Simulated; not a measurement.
# Layer-resolved density of states of 1T-HgCl₂ under 1T-TaO₂

The density of states of 1T-HgCl₂ under 1T-TaO₂, projected onto the atoms of each layer (PBE-D4, 18 × 18 k-points in the plane). Symbols along the top name the layers, the dashed line is the Fermi level. The brightest or darkest 1 % of values share one colour.

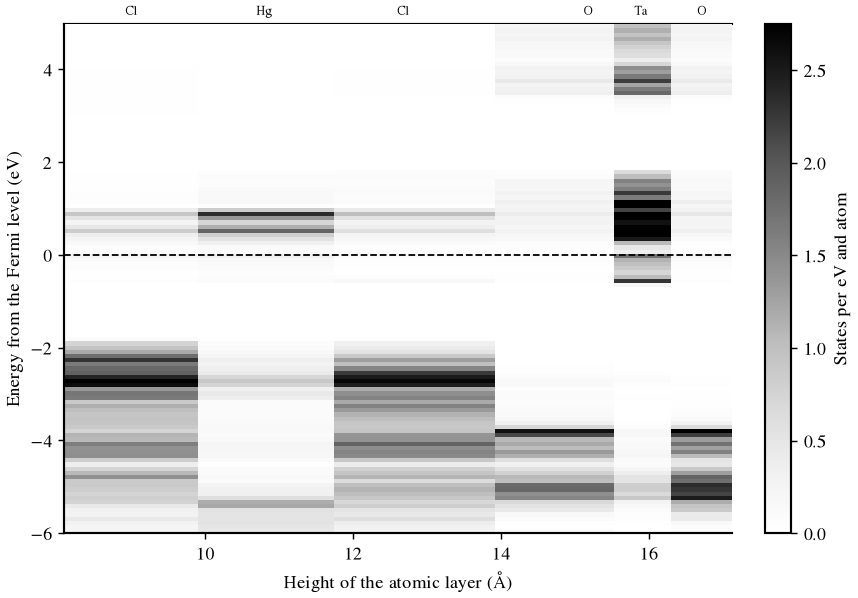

Within 1 eV of the Fermi level the Ta layer at 15.9 Å has the most states, 1.76 per eV and atom, and the O layer at 15.2 Å the fewest, 0.12. Spin–orbit coupling is left out. Both sheets share one cell in the plane, so at least one of them is strained.

Unless a measurement is named, the values are calculated.

Run time: 37 s on 4 threads of Intel Xeon Platinum 8488C (Sapphire Rapids), shared host (SCF, bands and DOS, PBE-D4, spin-polarised, TaHgCl2O2, 6 atoms, k-mesh 18×18×1, cutoff 420 eV).
